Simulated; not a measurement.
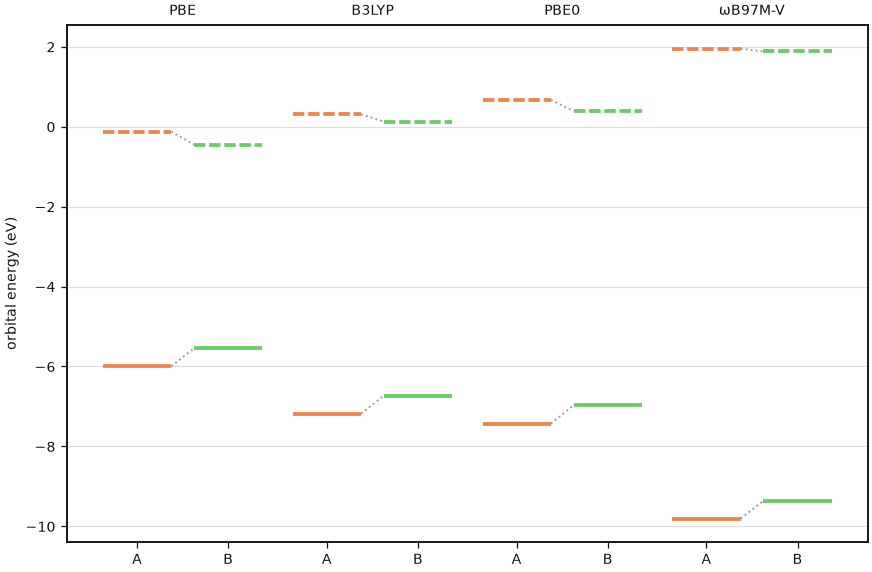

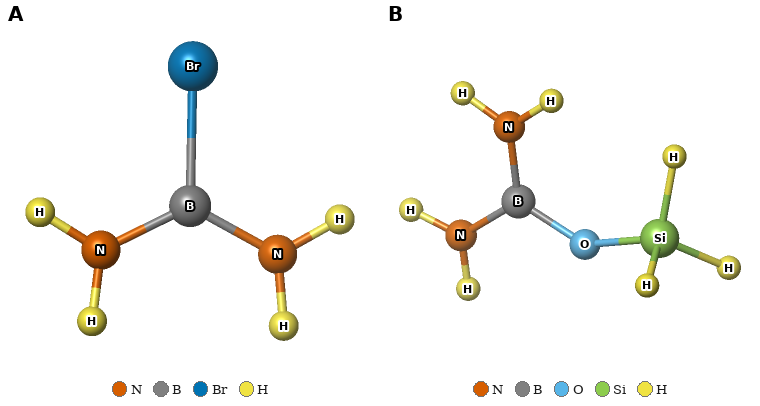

One change: A, BN₂H₄Br (SMILES NB(N)Br), becomes B, BSiN₂H₇O (SMILES NB(N)O[SiH3]). Br on B is replaced by SiH₃O (bound through O). HOMO (solid) and LUMO (dashed) computed in def2-TZVPP at PBE0-D4/def2-TZVP geometries, both minima by their frequencies, gas phase. Empty levels above zero depend strongly on the basis.

What does the change do to HOMO and LUMO?

Answer. PBE: the HOMO rises by 0.45 eV, the LUMO falls by 0.33 eV, and the separation goes from 5.87 to 5.10 eV. B3LYP: the HOMO rises by 0.45 eV, the LUMO falls by 0.18 eV, and the separation goes from 7.49 to 6.85 eV. PBE0: the HOMO rises by 0.46 eV, the LUMO falls by 0.28 eV, and the separation goes from 8.10 to 7.36 eV. ωB97M-V: the HOMO rises by 0.44 eV, the LUMO falls by 0.07 eV, and the separation goes from 11.76 to 11.25 eV.

Do the functionals agree on the effect?

Answer. They agree on the direction for both levels; the HOMO shift lies between 0.44 and 0.46 eV and the LUMO shift between −0.33 and −0.07 eV, while the separations themselves differ by up to 6.1 eV between functionals.

Note: one conformer of each flexible molecule.
